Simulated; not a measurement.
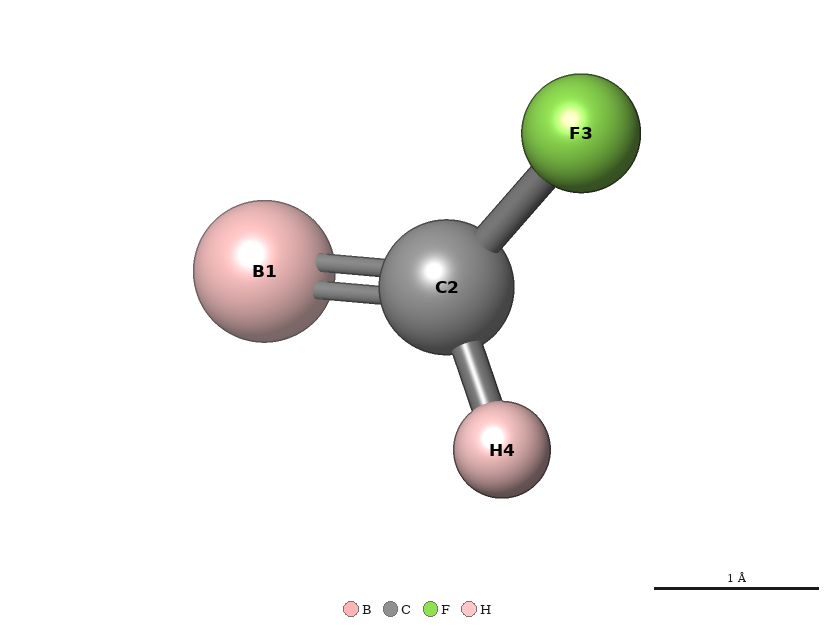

Figure made from data computed with an electronic-structure code.

Orthographic view. Depth is shown by fading: the farther an atom, the more it takes the colour of the background. State: neutral, doublet. Geometry: atoms displaced at random (about 0.015 Å) from a stationary point of GFN2-xTB.

Give the geometry as a Z-matrix, atoms in numerical order, with these reference atoms: 2 to 1; 3 to 2, 1; 4 to 2, 3, 1.

```
B  
C    1   1.394
F    2   1.360   1   131.8
H    2   1.095   3   109.7   1   178.6
```

Run time: the CCSD(T)/def2-TZVPP run behind this (4 atoms in its input) needed 64 s (wall time) on 4 threads (processor not recorded). The program was a development build.
